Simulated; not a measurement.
## Run report: C$_{2}$H$_{8}$AlClN$_{2}$, molecular dynamics (part 1 of 3)

- system: C$_{2}$H$_{8}$AlClN$_{2}$
- method: RKS BHLYP/6-31G

It belongs to a series of runs on one base structure; here: dynamics from the highest image of the converged band. Figures and captions count atoms from 1; the log counts them from 0 in places.

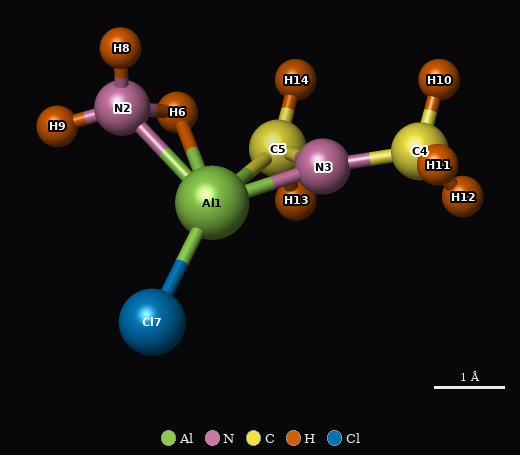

*The structure as given in the input (ball-and-stick view, seen at a tilt; atoms are numbered from 1 in the order of the input). Sticks mark near contacts.*

Bond lengths as drawn: Al–C 2.18 Å, Al–Cl 2.18 Å, Al–H 1.96 Å, Al–N 1.74 to 1.93 Å, C–H 1.09 Å, C–N 1.43 to 1.51 Å and H–N 1.01 to 1.24 Å.

**The input**
```yaml
crystal:
  periodic: [false, false, false]
  atoms:
    - { symbol: Al, position_ang: [0.283741, -1.096383, -0.650468] }
    - { symbol: "N", position_ang: [0.794614, -1.796118, 1.074931] }
    - { symbol: "N", position_ang: [-0.05557, 0.603814, -0.528323] }
    - { symbol: C, position_ang: [0.054675, 1.972123, -0.935869] }
    - { symbol: C, position_ang: [-0.973093, 0.176255, 0.587069] }
    - { symbol: H, position_ang: [-0.151755, -1.021657, 1.254319] }
    - { symbol: Cl, position_ang: [0.3978, -2.572178, -2.253709] }
    - { symbol: H, position_ang: [1.686047, -1.55139, 1.479986] }
    - { symbol: H, position_ang: [0.556738, -2.747874, 1.313238] }
    - { symbol: H, position_ang: [0.347381, 2.608354, -0.096858] }
    - { symbol: H, position_ang: [0.804997, 2.076, -1.715053] }
    - { symbol: H, position_ang: [-0.889648, 2.35704, -1.32607] }
    - { symbol: H, position_ang: [-2.026418, 0.20407, 0.314874] }
    - { symbol: H, position_ang: [-0.829609, 0.788045, 1.481837] }
basis:
  gaussian: { orbitals: "6-31G" }
hamiltonian:
  xc: { name: BHLYP }
md:
  timestep: 0.5
  n_steps: 200
  ensemble: nve
  temperature: 300.0
  initial_velocities: maxwell_boltzmann
  seed: 10991
```

Machine: 2 threads of Arm Neoverse V1, 24 GiB of memory available, shared host.

Command:
```bash
dft run input.yaml --threads 2 --pin off --max-ram 3072MiB --backend cpu --events-out ev --progress --plain --runs-dir out
```

**What the program printed**
```
Engine: dft, aarch64-unknown-linux-gnu
Functional definition: BHLYP
  parameter a = 0.5
  exchange = (1 - a)*b88_x + a*exact_x
  correlation = lyp_c
1132 factors; integrals over basis functions are off by at most 1.7e-4 eV
mean field evaluation 1: about -24290.3925 eV, gradient 5.7e1 eV
mean field evaluation 2: about -24287.1300 eV, gradient 6.8e1 eV
mean field evaluation 4: about -24297.9162 eV, gradient 2.6e0 eV
mean field evaluation 8: about -24297.9300 eV, gradient 4.8e-2 eV
mean field evaluation 16: about -24297.9300 eV, gradient 1.2e-5 eV
mean field -24297.93000708 eV, -892.9324580316 hartree, gradient 1.2e-5 eV, S^2 0.000000; 0 other end points of the search recorded, 0 dependent functions left out
the calculation of the forces begins
reference -24297.93019526 eV, -892.9324649472 hartree; 32, 32 occupied and 46, 46 virtual orbitals, 1132 factors
md step     0: t =     0.00 fs  T =   300.0 K  F+E_penalty+E_count = -24297.93000708 eV  E_kin = 0.465336 eV  conserved = -24297.46467108 eV  (26 SCF iters)
these checks for a lower state are left out or cut short: starts, cluster_reference, orbital_swaps, neighbouring_geometries, increment
1132 factors; integrals over basis functions are off by at most 1.7e-4 eV
mean field -24297.92155520 eV, -892.9321474308 hartree, gradient 4.8e-5 eV, S^2 0.000000; 0 other end points of the search recorded, 0 dependent functions left out
the calculation of the forces begins
reference -24297.92174365 eV, -892.9321543562 hartree; 32, 32 occupied and 46, 46 virtual orbitals, 1132 factors
md step     1: t =     0.50 fs  T =   294.7 K  F+E_penalty+E_count = -24297.92155520 eV  E_kin = 0.457054 eV  conserved = -24297.46450170 eV  (26 SCF iters)
[... from here on the SCF iterations and repeated set-up lines of each step are left out, up to the last step ...]
md step     2: t =     1.00 fs  T =   280.3 K  F+E_penalty+E_count = -24297.89884263 eV  E_kin = 0.434778 eV  conserved = -24297.46406493 eV  (27 SCF iters)
md step     3: t =     1.50 fs  T =   261.2 K  F+E_penalty+E_count = -24297.86865705 eV  E_kin = 0.405131 eV  conserved = -24297.46352636 eV  (28 SCF iters)
md step     4: t =     2.00 fs  T =   242.6 K  F+E_penalty+E_count = -24297.83937415 eV  E_kin = 0.376281 eV  conserved = -24297.46309308 eV  (28 SCF iters)
md step     5: t =     2.50 fs  T =   228.8 K  F+E_penalty+E_count = -24297.81778928 eV  E_kin = 0.354881 eV  conserved = -24297.46290813 eV  (27 SCF iters)
md step     6: t =     3.00 fs  T =   221.7 K  F+E_penalty+E_count = -24297.80692311 eV  E_kin = 0.343942 eV  conserved = -24297.46298065 eV  (28 SCF iters)
md step     7: t =     3.50 fs  T =   220.9 K  F+E_penalty+E_count = -24297.80585343 eV  E_kin = 0.342653 eV  conserved = -24297.46320092 eV  (27 SCF iters)
md step     8: t =     4.00 fs  T =   224.3 K  F+E_penalty+E_count = -24297.81136382 eV  E_kin = 0.347939 eV  conserved = -24297.46342443 eV  (27 SCF iters)
md step     9: t =     4.50 fs  T =   229.9 K  F+E_penalty+E_count = -24297.82017605 eV  E_kin = 0.356617 eV  conserved = -24297.46355908 eV  (27 SCF iters)
md step    10: t =     5.00 fs  T =   236.5 K  F+E_penalty+E_count = -24297.83045378 eV  E_kin = 0.366850 eV  conserved = -24297.46360383 eV  (26 SCF iters)
md step    11: t =     5.50 fs  T =   243.9 K  F+E_penalty+E_count = -24297.84193636 eV  E_kin = 0.378300 eV  conserved = -24297.46363612 eV  (26 SCF iters)
md step    12: t =     6.00 fs  T =   252.2 K  F+E_penalty+E_count = -24297.85487736 eV  E_kin = 0.391124 eV  conserved = -24297.46375329 eV  (26 SCF iters)
md step    13: t =     6.50 fs  T =   260.9 K  F+E_penalty+E_count = -24297.86866992 eV  E_kin = 0.404690 eV  conserved = -24297.46398038 eV  (27 SCF iters)
md step    14: t =     7.00 fs  T =   269.1 K  F+E_penalty+E_count = -24297.88152513 eV  E_kin = 0.417341 eV  conserved = -24297.46418426 eV  (26 SCF iters)
md step    15: t =     7.50 fs  T =   276.1 K  F+E_penalty+E_count = -24297.89236770 eV  E_kin = 0.428267 eV  conserved = -24297.46410051 eV  (27 SCF iters)
md step    16: t =     8.00 fs  T =   284.2 K  F+E_penalty+E_count = -24297.90435022 eV  E_kin = 0.440764 eV  conserved = -24297.46358630 eV  (26 SCF iters)
md step    17: t =     8.50 fs  T =   298.7 K  F+E_penalty+E_count = -24297.92630738 eV  E_kin = 0.463353 eV  conserved = -24297.46295399 eV  (27 SCF iters)
md step    18: t =     9.00 fs  T =   325.5 K  F+E_penalty+E_count = -24297.96782261 eV  E_kin = 0.504945 eV  conserved = -24297.46287765 eV  (26 SCF iters)
md step    19: t =     9.50 fs  T =   364.9 K  F+E_penalty+E_count = -24298.02976117 eV  E_kin = 0.566072 eV  conserved = -24297.46368872 eV  (28 SCF iters)
md step    20: t =    10.00 fs  T =   409.4 K  F+E_penalty+E_count = -24298.09995696 eV  E_kin = 0.635050 eV  conserved = -24297.46490719 eV  (27 SCF iters)
md step    21: t =    10.50 fs  T =   447.7 K  F+E_penalty+E_count = -24298.16010762 eV  E_kin = 0.694361 eV  conserved = -24297.46574616 eV  (27 SCF iters)
md step    22: t =    11.00 fs  T =   471.4 K  F+E_penalty+E_count = -24298.19708715 eV  E_kin = 0.731226 eV  conserved = -24297.46586144 eV  (26 SCF iters)
md step    23: t =    11.50 fs  T =   479.0 K  F+E_penalty+E_count = -24298.20835821 eV  E_kin = 0.742927 eV  conserved = -24297.46543081 eV  (26 SCF iters)
md step    24: t =    12.00 fs  T =   473.9 K  F+E_penalty+E_count = -24298.19987030 eV  E_kin = 0.735097 eV  conserved = -24297.46477326 eV  (27 SCF iters)
md step    25: t =    12.50 fs  T =   462.5 K  F+E_penalty+E_count = -24298.18147542 eV  E_kin = 0.717378 eV  conserved = -24297.46409781 eV  (27 SCF iters)
md step    26: t =    13.00 fs  T =   451.3 K  F+E_penalty+E_count = -24298.16360422 eV  E_kin = 0.700093 eV  conserved = -24297.46351108 eV  (28 SCF iters)
md step    27: t =    13.50 fs  T =   446.3 K  F+E_penalty+E_count = -24298.15540902 eV  E_kin = 0.692315 eV  conserved = -24297.46309380 eV  (28 SCF iters)
md step    28: t =    14.00 fs  T =   451.6 K  F+E_penalty+E_count = -24298.16338058 eV  E_kin = 0.700452 eV  conserved = -24297.46292812 eV  (27 SCF iters)
md step    29: t =    14.50 fs  T =   468.7 K  F+E_penalty+E_count = -24298.19001911 eV  E_kin = 0.726934 eV  conserved = -24297.46308504 eV  (26 SCF iters)
md step    30: t =    15.00 fs  T =   495.9 K  F+E_penalty+E_count = -24298.23273544 eV  E_kin = 0.769133 eV  conserved = -24297.46360280 eV  (26 SCF iters)
md step    31: t =    15.50 fs  T =   528.0 K  F+E_penalty+E_count = -24298.28338123 eV  E_kin = 0.818938 eV  conserved = -24297.46444330 eV  (27 SCF iters)
md step    32: t =    16.00 fs  T =   556.8 K  F+E_penalty+E_count = -24298.32913090 eV  E_kin = 0.863721 eV  conserved = -24297.46540943 eV  (26 SCF iters)
md step    33: t =    16.50 fs  T =   573.7 K  F+E_penalty+E_count = -24298.35589120 eV  E_kin = 0.889818 eV  conserved = -24297.46607318 eV  (25 SCF iters)
md step    34: t =    17.00 fs  T =   573.2 K  F+E_penalty+E_count = -24298.35503095 eV  E_kin = 0.889154 eV  conserved = -24297.46587651 eV  (25 SCF iters)
md step    35: t =    17.50 fs  T =   558.8 K  F+E_penalty+E_count = -24298.33142256 eV  E_kin = 0.866832 eV  conserved = -24297.46459079 eV  (25 SCF iters)
md step    36: t =    18.00 fs  T =   543.4 K  F+E_penalty+E_count = -24298.30581522 eV  E_kin = 0.842915 eV  conserved = -24297.46290059 eV  (26 SCF iters)
md step    37: t =    18.50 fs  T =   542.7 K  F+E_penalty+E_count = -24298.30392829 eV  E_kin = 0.841769 eV  conserved = -24297.46215936 eV  (26 SCF iters)
md step    38: t =    19.00 fs  T =   563.4 K  F+E_penalty+E_count = -24298.33685895 eV  E_kin = 0.873842 eV  conserved = -24297.46301735 eV  (25 SCF iters)
md step    39: t =    19.50 fs  T =   597.8 K  F+E_penalty+E_count = -24298.39189901 eV  E_kin = 0.927243 eV  conserved = -24297.46465563 eV  (25 SCF iters)
md step    40: t =    20.00 fs  T =   630.6 K  F+E_penalty+E_count = -24298.44396417 eV  E_kin = 0.978138 eV  conserved = -24297.46582575 eV  (25 SCF iters)
md step    41: t =    20.50 fs  T =   649.7 K  F+E_penalty+E_count = -24298.47380239 eV  E_kin = 1.007743 eV  conserved = -24297.46605920 eV  (27 SCF iters)
md step    42: t =    21.00 fs  T =   651.3 K  F+E_penalty+E_count = -24298.47594067 eV  E_kin = 1.010317 eV  conserved = -24297.46562360 eV  (25 SCF iters)
md step    43: t =    21.50 fs  T =   638.8 K  F+E_penalty+E_count = -24298.45571893 eV  E_kin = 0.990811 eV  conserved = -24297.46490767 eV  (25 SCF iters)
md step    44: t =    22.00 fs  T =   618.6 K  F+E_penalty+E_count = -24298.42365082 eV  E_kin = 0.959519 eV  conserved = -24297.46413173 eV  (26 SCF iters)
md step    45: t =    22.50 fs  T =   598.5 K  F+E_penalty+E_count = -24298.39173781 eV  E_kin = 0.928329 eV  conserved = -24297.46340841 eV  (26 SCF iters)
md step    46: t =    23.00 fs  T =   585.7 K  F+E_penalty+E_count = -24298.37131823 eV  E_kin = 0.908455 eV  conserved = -24297.46286276 eV  (27 SCF iters)
md step    47: t =    23.50 fs  T =   585.5 K  F+E_penalty+E_count = -24298.37088916 eV  E_kin = 0.908232 eV  conserved = -24297.46265720 eV  (27 SCF iters)
md step    48: t =    24.00 fs  T =   600.0 K  F+E_penalty+E_count = -24298.39353773 eV  E_kin = 0.930603 eV  conserved = -24297.46293488 eV  (26 SCF iters)
md step    49: t =    24.50 fs  T =   626.1 K  F+E_penalty+E_count = -24298.43482630 eV  E_kin = 0.971095 eV  conserved = -24297.46373177 eV  (26 SCF iters)
md step    50: t =    25.00 fs  T =   656.1 K  F+E_penalty+E_count = -24298.48249603 eV  E_kin = 1.017612 eV  conserved = -24297.46488371 eV  (26 SCF iters)
md step    51: t =    25.50 fs  T =   679.1 K  F+E_penalty+E_count = -24298.51935640 eV  E_kin = 1.053390 eV  conserved = -24297.46596671 eV  (26 SCF iters)
md step    52: t =    26.00 fs  T =   685.8 K  F+E_penalty+E_count = -24298.53007941 eV  E_kin = 1.063716 eV  conserved = -24297.46636293 eV  (26 SCF iters)
md step    53: t =    26.50 fs  T =   673.6 K  F+E_penalty+E_count = -24298.51043216 eV  E_kin = 1.044803 eV  conserved = -24297.46562964 eV  (25 SCF iters)
md step    54: t =    27.00 fs  T =   650.5 K  F+E_penalty+E_count = -24298.47311686 eV  E_kin = 1.009020 eV  conserved = -24297.46409728 eV  (25 SCF iters)
md step    55: t =    27.50 fs  T =   631.2 K  F+E_penalty+E_count = -24298.44196345 eV  E_kin = 0.979016 eV  conserved = -24297.46294760 eV  (26 SCF iters)
md step    56: t =    28.00 fs  T =   626.3 K  F+E_penalty+E_count = -24298.43452955 eV  E_kin = 0.971413 eV  conserved = -24297.46311684 eV  (25 SCF iters)
md step    57: t =    28.50 fs  T =   634.7 K  F+E_penalty+E_count = -24298.44877447 eV  E_kin = 0.984544 eV  conserved = -24297.46423002 eV  (25 SCF iters)
md step    58: t =    29.00 fs  T =   646.5 K  F+E_penalty+E_count = -24298.46805465 eV  E_kin = 1.002842 eV  conserved = -24297.46521225 eV  (25 SCF iters)
md step    59: t =    29.50 fs  T =   651.7 K  F+E_penalty+E_count = -24298.47640362 eV  E_kin = 1.010860 eV  conserved = -24297.46554355 eV  (25 SCF iters)
md step    60: t =    30.00 fs  T =   645.7 K  F+E_penalty+E_count = -24298.46696155 eV  E_kin = 1.001571 eV  conserved = -24297.46539087 eV  (25 SCF iters)
md step    61: t =    30.50 fs  T =   629.0 K  F+E_penalty+E_count = -24298.44059355 eV  E_kin = 0.975578 eV  conserved = -24297.46501589 eV  (24 SCF iters)
md step    62: t =    31.00 fs  T =   604.6 K  F+E_penalty+E_count = -24298.40230547 eV  E_kin = 0.937795 eV  conserved = -24297.46451006 eV  (25 SCF iters)
md step    63: t =    31.50 fs  T =   577.4 K  F+E_penalty+E_count = -24298.35959060 eV  E_kin = 0.895671 eV  conserved = -24297.46391969 eV  (27 SCF iters)
md step    64: t =    32.00 fs  T =   553.2 K  F+E_penalty+E_count = -24298.32142377 eV  E_kin = 0.858061 eV  conserved = -24297.46336323 eV  (25 SCF iters)
md step    65: t =    32.50 fs  T =   537.2 K  F+E_penalty+E_count = -24298.29631036 eV  E_kin = 0.833302 eV  conserved = -24297.46300814 eV  (26 SCF iters)
md step    66: t =    33.00 fs  T =   532.9 K  F+E_penalty+E_count = -24298.28964638 eV  E_kin = 0.826646 eV  conserved = -24297.46300047 eV  (26 SCF iters)
md step    67: t =    33.50 fs  T =   540.3 K  F+E_penalty+E_count = -24298.30145258 eV  E_kin = 0.838042 eV  conserved = -24297.46341079 eV  (25 SCF iters)
md step    68: t =    34.00 fs  T =   555.2 K  F+E_penalty+E_count = -24298.32539099 eV  E_kin = 0.861207 eV  conserved = -24297.46418371 eV  (26 SCF iters)
md step    69: t =    34.50 fs  T =   570.4 K  F+E_penalty+E_count = -24298.34989111 eV  E_kin = 0.884821 eV  conserved = -24297.46507008 eV  (25 SCF iters)
md step    70: t =    35.00 fs  T =   578.1 K  F+E_penalty+E_count = -24298.36230786 eV  E_kin = 0.896705 eV  conserved = -24297.46560273 eV  (25 SCF iters)
md step    71: t =    35.50 fs  T =   574.3 K  F+E_penalty+E_count = -24298.35608098 eV  E_kin = 0.890780 eV  conserved = -24297.46530121 eV  (25 SCF iters)
md step    72: t =    36.00 fs  T =   563.0 K  F+E_penalty+E_count = -24298.33740445 eV  E_kin = 0.873220 eV  conserved = -24297.46418429 eV  (26 SCF iters)
md step    73: t =    36.50 fs  T =   555.0 K  F+E_penalty+E_count = -24298.32403999 eV  E_kin = 0.860945 eV  conserved = -24297.46309477 eV  (26 SCF iters)
md step    74: t =    37.00 fs  T =   560.6 K  F+E_penalty+E_count = -24298.33256747 eV  E_kin = 0.869533 eV  conserved = -24297.46303472 eV  (26 SCF iters)
md step    75: t =    37.50 fs  T =   580.2 K  F+E_penalty+E_count = -24298.36404963 eV  E_kin = 0.900033 eV  conserved = -24297.46401661 eV  (25 SCF iters)
md step    76: t =    38.00 fs  T =   605.1 K  F+E_penalty+E_count = -24298.40369996 eV  E_kin = 0.938579 eV  conserved = -24297.46512073 eV  (25 SCF iters)
md step    77: t =    38.50 fs  T =   624.2 K  F+E_penalty+E_count = -24298.43385666 eV  E_kin = 0.968224 eV  conserved = -24297.46563293 eV  (25 SCF iters)
md step    78: t =    39.00 fs  T =   631.4 K  F+E_penalty+E_count = -24298.44492935 eV  E_kin = 0.979395 eV  conserved = -24297.46553439 eV  (25 SCF iters)
md step    79: t =    39.50 fs  T =   626.4 K  F+E_penalty+E_count = -24298.43673089 eV  E_kin = 0.971639 eV  conserved = -24297.46509196 eV  (26 SCF iters)
md step    80: t =    40.00 fs  T =   612.8 K  F+E_penalty+E_count = -24298.41500778 eV  E_kin = 0.950507 eV  conserved = -24297.46450118 eV  (26 SCF iters)
md step    81: t =    40.50 fs  T =   596.0 K  F+E_penalty+E_count = -24298.38835456 eV  E_kin = 0.924466 eV  conserved = -24297.46388843 eV  (26 SCF iters)
md step    82: t =    41.00 fs  T =   581.9 K  F+E_penalty+E_count = -24298.36599750 eV  E_kin = 0.902609 eV  conserved = -24297.46338805 eV  (25 SCF iters)
md step    83: t =    41.50 fs  T =   575.3 K  F+E_penalty+E_count = -24298.35556318 eV  E_kin = 0.892433 eV  conserved = -24297.46313020 eV  (24 SCF iters)
md step    84: t =    42.00 fs  T =   578.8 K  F+E_penalty+E_count = -24298.36097136 eV  E_kin = 0.897771 eV  conserved = -24297.46320007 eV  (25 SCF iters)
md step    85: t =    42.50 fs  T =   591.5 K  F+E_penalty+E_count = -24298.38108088 eV  E_kin = 0.917469 eV  conserved = -24297.46361225 eV  (27 SCF iters)
md step    86: t =    43.00 fs  T =   609.4 K  F+E_penalty+E_count = -24298.40952452 eV  E_kin = 0.945235 eV  conserved = -24297.46428930 eV  (27 SCF iters)
md step    87: t =    43.50 fs  T =   626.0 K  F+E_penalty+E_count = -24298.43609506 eV  E_kin = 0.971070 eV  conserved = -24297.46502497 eV  (27 SCF iters)
md step    88: t =    44.00 fs  T =   634.8 K  F+E_penalty+E_count = -24298.45016758 eV  E_kin = 0.984698 eV  conserved = -24297.46546988 eV  (27 SCF iters)
md step    89: t =    44.50 fs  T =   632.3 K  F+E_penalty+E_count = -24298.44608888 eV  E_kin = 0.980823 eV  conserved = -24297.46526634 eV  (27 SCF iters)
md step    90: t =    45.00 fs  T =   621.4 K  F+E_penalty+E_count = -24298.42820285 eV  E_kin = 0.963803 eV  conserved = -24297.46440003 eV  (27 SCF iters)
md step    91: t =    45.50 fs  T =   610.5 K  F+E_penalty+E_count = -24298.41040471 eV  E_kin = 0.946939 eV  conserved = -24297.46346561 eV  (26 SCF iters)
md step    92: t =    46.00 fs  T =   608.5 K  F+E_penalty+E_count = -24298.40705008 eV  E_kin = 0.943785 eV  conserved = -24297.46326460 eV  (26 SCF iters)
md step    93: t =    46.50 fs  T =   617.3 K  F+E_penalty+E_count = -24298.42145911 eV  E_kin = 0.957529 eV  conserved = -24297.46392987 eV  (27 SCF iters)
md step    94: t =    47.00 fs  T =   631.2 K  F+E_penalty+E_count = -24298.44394124 eV  E_kin = 0.979126 eV  conserved = -24297.46481566 eV  (26 SCF iters)
md step    95: t =    47.50 fs  T =   641.7 K  F+E_penalty+E_count = -24298.46076650 eV  E_kin = 0.995428 eV  conserved = -24297.46533882 eV  (26 SCF iters)
md step    96: t =    48.00 fs  T =   643.1 K  F+E_penalty+E_count = -24298.46288933 eV  E_kin = 0.997450 eV  conserved = -24297.46543887 eV  (26 SCF iters)
md step    97: t =    48.50 fs  T =   633.4 K  F+E_penalty+E_count = -24298.44768337 eV  E_kin = 0.982437 eV  conserved = -24297.46524666 eV  (26 SCF iters)
md step    98: t =    49.00 fs  T =   614.2 K  F+E_penalty+E_count = -24298.41744735 eV  E_kin = 0.952636 eV  conserved = -24297.46481125 eV  (27 SCF iters)
md step    99: t =    49.50 fs  T =   589.5 K  F+E_penalty+E_count = -24298.37852496 eV  E_kin = 0.914332 eV  conserved = -24297.46419331 eV  (27 SCF iters)
md step   100: t =    50.00 fs  T =   565.1 K  F+E_penalty+E_count = -24298.34015250 eV  E_kin = 0.876590 eV  conserved = -24297.46356248 eV  (27 SCF iters)
md step   101: t =    50.50 fs  T =   547.2 K  F+E_penalty+E_count = -24298.31183684 eV  E_kin = 0.848720 eV  conserved = -24297.46311700 eV  (27 SCF iters)
md step   102: t =    51.00 fs  T =   539.8 K  F+E_penalty+E_count = -24298.30029923 eV  E_kin = 0.837312 eV  conserved = -24297.46298709 eV  (27 SCF iters)
md step   103: t =    51.50 fs  T =   544.2 K  F+E_penalty+E_count = -24298.30740724 eV  E_kin = 0.844192 eV  conserved = -24297.46321491 eV  (27 SCF iters)
md step   104: t =    52.00 fs  T =   558.1 K  F+E_penalty+E_count = -24298.32951452 eV  E_kin = 0.865751 eV  conserved = -24297.46376368 eV  (27 SCF iters)
```

The BHLYP/6-31G dynamics run behind this (14 atoms in its input) took 10 min of wall time on 2 threads of Arm Neoverse V1. The machine was shared with other jobs. The program was a development build.
